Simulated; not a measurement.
**H4NSSbSi: harmonic frequencies at the relaxed geometry, by script**

Aim: harmonic frequencies at the relaxed geometry, for H4NSSbSi, run from a script.

Computed with an electronic-structure code through its Python package. Level of theory: PBE0/def2-SVP.

### 1 Starting point

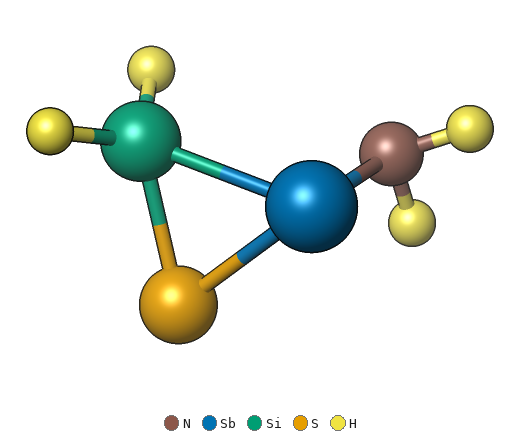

The structure that the script starts from, seen from a chosen angle (nitrogen brown, antimony blue, silicon teal, sulfur amber, hydrogen yellow).

The script holds or builds the structure itself.

### 2 Script

The input, h4nssbsi.py:

```python
"""Harmonic frequencies of H4NSSbSi at its relaxed geometry."""

import itertools
import warnings

import dft as az
from ase.data import atomic_numbers, covalent_radii
import numpy as np

BASIS = "def2-SVP"
XC = "pbe0"


def main() -> None:
    warnings.simplefilter("ignore", az.DeckWarning)

    geometry_ang = [
        ("N", [-0.9309, 1.3586, 0.2064]),
        ("Sb", [0.9847, 0.9598, -0.3662]),
        ("Si", [0.6814, -1.4027, 0.3224]),
        ("S", [0.321, -0.9666, -1.7212]),
        ("H", [-0.9679, 2.3655, 0.5657]),
        ("H", [-1.5434, 1.4542, -0.6851]),
        ("H", [1.9898, -2.1656, 0.4808]),
        ("H", [-0.4426, -1.6604, 1.1413]),
    ]
    system = az.Crystal.molecule()
    for symbol, xyz in geometry_ang:
        system = system.atom(symbol, xyz)

    model = system.calculation().basis(gaussian=BASIS).functional(XC)
    symbols = [site.symbol for site in system.cartesian_sites]
    start = np.array([site.position_ang for site in system.cartesian_sites], dtype=float)
    summary = model.relax(force_tolerance=0.003).run(threads=1).report
    end = np.array(summary["positions_ang"])

    # pairs closer than 1.2 times the sum of covalent radii, before or after
    radius = [covalent_radii[atomic_numbers[s]] for s in symbols]
    span = lambda where, i, j: np.linalg.norm(where[i] - where[j])
    bonded = [(i, j) for i, j in itertools.combinations(range(len(symbols)), 2) if min(span(start, i, j), span(end, i, j)) < 1.2 * (radius[i] + radius[j])]
    print("pair        before    after (A)")
    for i, j in bonded:
        print(f"{symbols[i]}{i}-{symbols[j]}{j}".ljust(10), f"{span(start, i, j):8.4f} {span(end, i, j):8.4f}")

    # frequencies need a stationary point, so they are taken at the relaxed geometry
    minimum = az.Crystal.molecule()
    for symbol, place in zip(symbols, end):
        minimum = minimum.atom(symbol, place.tolist())
    vibrating = minimum.calculation()
    vibrating = vibrating.basis(gaussian=BASIS)
    vibrating = vibrating.functional(XC).phonons(temperatures=(200, 600, 100))
    vib = vibrating.run(threads=1).report["vibrations"]
    sums = vib["harmonic_sums"]
    modes = [m["omega_inv_cm"] for m in sums["modes_at_gamma"] if m["rigid_motion"] == "no"]
    for number, w in enumerate(modes, start=1):
        print(f"mode {number:2d} {w:9.1f} 1/cm {w / 8065.544 * 1000:8.2f} meV")
    print("imaginary modes:", sum(w < 0 for w in modes), " zero-point energy:", round(sums["zero_point_energy_ev"], 4), "eV")
    print("T (K)   F_vib (eV)   S_vib (meV/K)   C_vib (meV/K)")
    for row in zip(sums["temperatures_k"], sums["vibrational_free_energy_ev"], vib["entropy_ev_per_k"], vib["heat_capacity_ev_per_k"]):
        print(f"{row[0]:6.1f} {row[1]:11.4f} {1000 * row[2]:13.4f} {1000 * row[3]:15.4f}")


if __name__ == "__main__":
    main()
```

### 3 The run

Command:

```bash
python h4nssbsi.py
```

Output:

```text
pair        before    after (A)
N0-Sb1       2.0387   2.0435
N0-H4        1.0697   1.0187
N0-H5        1.0858   1.0180
Sb1-Si2      2.4794   2.5335
Sb1-S3       2.4469   2.5539
Si2-S3       2.1205   2.1157
Si2-H6       1.5228   1.4899
Si2-H7       1.4143   1.4924
mode  1     139.4 1/cm    17.29 meV
mode  2     153.1 1/cm    18.98 meV
mode  3     252.6 1/cm    31.32 meV
mode  4     274.1 1/cm    33.98 meV
mode  5     333.3 1/cm    41.32 meV
mode  6     464.4 1/cm    57.58 meV
mode  7     506.3 1/cm    62.78 meV
mode  8     558.3 1/cm    69.22 meV
mode  9     603.7 1/cm    74.85 meV
mode 10     641.8 1/cm    79.57 meV
mode 11     658.0 1/cm    81.58 meV
mode 12     839.3 1/cm   104.06 meV
mode 13     950.9 1/cm   117.90 meV
mode 14    1535.9 1/cm   190.43 meV
mode 15    2226.9 1/cm   276.10 meV
mode 16    2248.7 1/cm   278.80 meV
mode 17    3549.6 1/cm   440.10 meV
mode 18    3658.7 1/cm   453.62 meV
imaginary modes: 0  zero-point energy: 1.2147 eV
T (K)   F_vib (eV)   S_vib (meV/K)   C_vib (meV/K)
 200.0      1.1906        0.3362          0.5043
 300.0      1.1445        0.5848          0.7216
 400.0      1.0743        0.8133          0.8640
 500.0      0.9826        1.0173          0.9626
 600.0      0.8716        1.1997          1.0371
```

It took 4.4 min on 1 thread of Arm Neoverse V1, shared host; peak memory 0.3 GiB.

### 4 The engine's runs

The 2 runs, in the order started:

```csv
run,kind of run,energy from run 2 (eV),SCF cycles in all,CPU time (s)
1,relaxation,0.0000,136,94
2,phonons,0.0000,306,170
```

### 5 Path of the relaxation of run 1

Step by step:

```
step  E - E(step 1) (eV)  largest force component (eV/Å)
   1              0.0000                          2.4334
   2             -0.2765                          0.6245
   3             -0.3165                          0.3554
   4             -0.3434                          0.2905
   5             -0.3826                          0.5214
   6             -0.4310                          0.2666
   7             -0.4666                          0.2396
   8             -0.4955                          0.3390
   9             -0.5001                          0.8096
  10             -0.5128                          0.6139
  11             -0.4899                          0.4893
  12             -0.5296                          0.0809
  13             -0.5296                          0.0528
  14             -0.5301                          0.0160
  15             -0.5301                          0.0033
  16             -0.5301                          0.0012
```

Step 1 is the start. Steps 11, 13 were tried and not accepted.

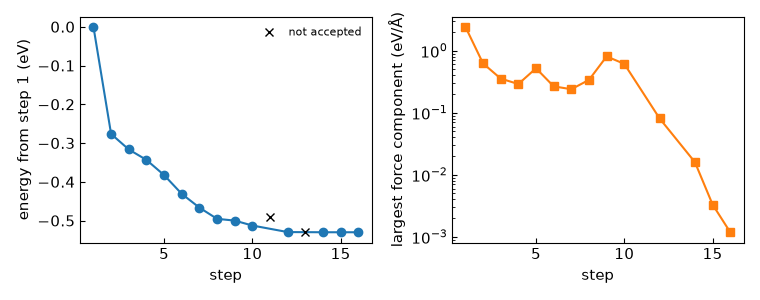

Energy and largest force along the relaxation.

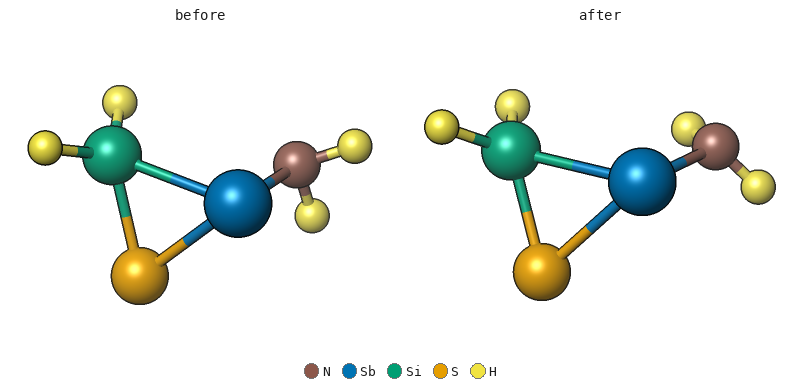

The structure before (left) and after (right) the relaxation, drawn at the same scale.

Before: Bond lengths: N1–Sb2 2.039 Å, Sb2–Si3 2.479 Å, Sb2–S4 2.447 Å, Si3–S4 2.120 Å, N1–H5 1.070 Å, N1–H6 1.086 Å, Si3–H7 1.523 Å, Si3–H8 1.414 Å. Angles: N1–Sb2–Si3 89.6°, N1–Sb2–S4 93.1°, Si3–Sb2–S4 51.0°, Sb2–N1–H5 108.1°, Sb2–N1–H6 108.5°, H5–N1–H6 100.0°, Sb2–Si3–S4 63.7°, Sb2–Si3–H7 113.6°, Sb2–Si3–H8 115.6°, S4–Si3–H7 110.4°, S4–Si3–H8 117.4°, H7–Si3–H8 122.1°, Sb2–S4–Si3 65.3°.

After: Bond lengths: N1–Sb2 2.044 Å, Sb2–Si3 2.534 Å, Sb2–S4 2.554 Å, Si3–S4 2.116 Å, N1–H5 1.019 Å, N1–H6 1.018 Å, Si3–H7 1.490 Å, Si3–H8 1.492 Å. Angles: N1–Sb2–Si3 98.4°, N1–Sb2–S4 104.1°, Si3–Sb2–S4 49.1°, Sb2–N1–H5 113.5°, Sb2–N1–H6 116.1°, H5–N1–H6 108.6°, Sb2–Si3–S4 65.9°, Sb2–Si3–H7 119.9°, Sb2–Si3–H8 118.1°, S4–Si3–H7 117.6°, S4–Si3–H8 117.5°, H7–Si3–H8 111.2°, Sb2–S4–Si3 64.9°.

### 6 Harmonic frequencies

Frequencies (cm⁻¹; negative: imaginary): 139, 153, 253, 274, 333, 464, 506, 558, 604, 642, 658, 839, 951, 1536, 2227, 2249, 3550, 3659.

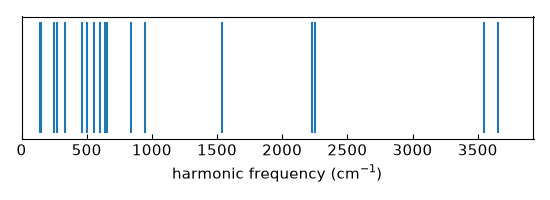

The harmonic frequencies as lines of equal height (no intensities).

### 7 Outcome

| quantity | value |
| --- | --- |
| runs compared | 2 |
| moves of the relaxation of run 1 | 13 |
| energy gained in run 1 | 0.530 eV |
| last largest force component of run 1 | 0.0012 eV/Å |
| highest frequency | 3659 cm⁻¹ |
| imaginary modes | 0 |
| zero-point energy | 1.215 eV |

What this shows: Run 1: After 13 moves the largest shift is 1.286 Å, of atom 6 (H). So large a move can change the bonding: the results belong to the relaxed structure. All frequencies are real, so the geometry is a minimum. The values are harmonic; measured fundamentals also hold anharmonic shifts, mostly downward for stretches. The frequencies are harmonic and unscaled, in a modest basis. def2 sets replace the cores of elements past krypton by effective core potentials.
